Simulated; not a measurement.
Input

```
crystal:
  periodic: [false, false, false]
  atoms:
    - {symbol: C, position_ang: [0.559808, 3.236138, 0.384217]}
    - {symbol: K, position_ang: [-0.379617, 3.015011, 3.365795]}
    - {symbol: N, position_ang: [-1.742131, 2.071869, -1.080285]}
    - {symbol: N, position_ang: [-1.226182, 1.418639, 1.769909]}
    - {symbol: Si, position_ang: [-0.602154, 1.711517, 0.221003]}
    - {symbol: H, position_ang: [1.407803, 3.065109, 1.068389]}
    - {symbol: H, position_ang: [0.020128, 4.144921, 0.699708]}
    - {symbol: H, position_ang: [0.994739, 3.472305, -0.593376]}
    - {symbol: H, position_ang: [0.272487, 0.664164, -0.431281]}
    - {symbol: H, position_ang: [-2.680342, 2.333673, -0.793586]}
    - {symbol: H, position_ang: [-1.795135, 1.399933, -1.838689]}
    - {symbol: H, position_ang: [-1.837528, 0.602721, 1.812377]}
basis:
  gaussian:
    orbitals: def2-TZVPD
hamiltonian:
  xc: pbe0
output: {forces: true, orbitals: {seedname: orbitals}}
```

Launched as:

```sh
dft run input.yaml --threads 2 --pin off --max-ram 4350MiB --events-out events.jsonl --progress --plain --runs-dir runs
```

Geometry: B3LYP/6-31G*.

Theory: isolated molecule in a Gaussian basis; Kohn-Sham density functional theory, functional PBE0.

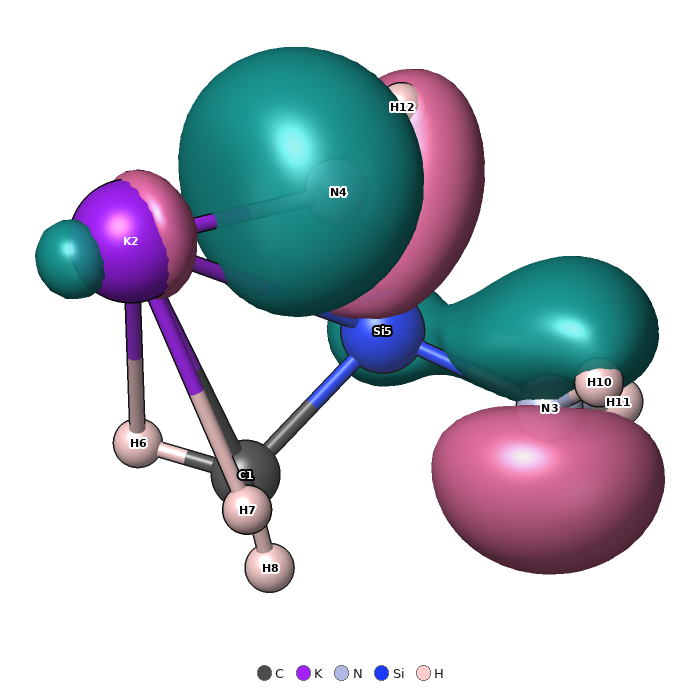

CH7KN2Si. The HOMO−1 at ±0.08 Å⁻³ᐟ² (teal and pink are the two phases), seen at a tilt.

Where does this orbital lie, and at what energy?

Answer. Its weight (Hirshfeld) is mainly on N4 (about 45 %), N3 (about 25 %) and Si5 (about 10 %); largely a combination of lone pairs on N4 and N3. Its energy is −5.82 eV.

The run behind this (12 atoms in its input) took 11 s of wall time on 2 threads of Intel Xeon at 2.7 GHz. The host was shared with other jobs. The program was a development build.
